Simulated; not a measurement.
# Electron bands of honeycomb AsSb monolayer

Honeycomb AsSb monolayer, a = 3.823 Å in the plane. The bands below were taken from a PBE calculation by the program (a plane-wave cutoff of 420 eV and 12 × 12 × 1 k-points). Zero is the top of the valence band.

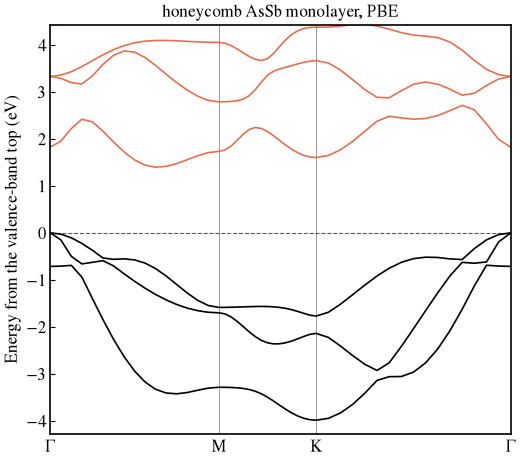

Along this path the valence-band top lies at Γ and the conduction-band bottom between M and Γ (about 38 % of the way from M). The gap between them is 1.40 eV and indirect; the smallest vertical gap is 1.82 eV, at Γ. The uppermost set of filled bands, three in number, spans 4.0 eV on these lines. Gaps from PBE tend to fall short of measured ones, often by a third or more. Spin–orbit coupling is left out.

| point | highest filled (eV) | lowest empty (eV) | difference (eV) |
| --- | --- | --- | --- |
| Γ | 0.00 | 1.82 | 1.82 |
| M | −1.59 | 1.73 | 3.32 |
| K | −1.77 | 1.60 | 3.37 |

Measured cost: 18 s on 2 threads of Arm Neoverse V1, shared host (SCF, bands and DOS, PBE-D3(BJ), SbAs, 2 atoms, k-mesh 12×12×1, cutoff 420 eV).
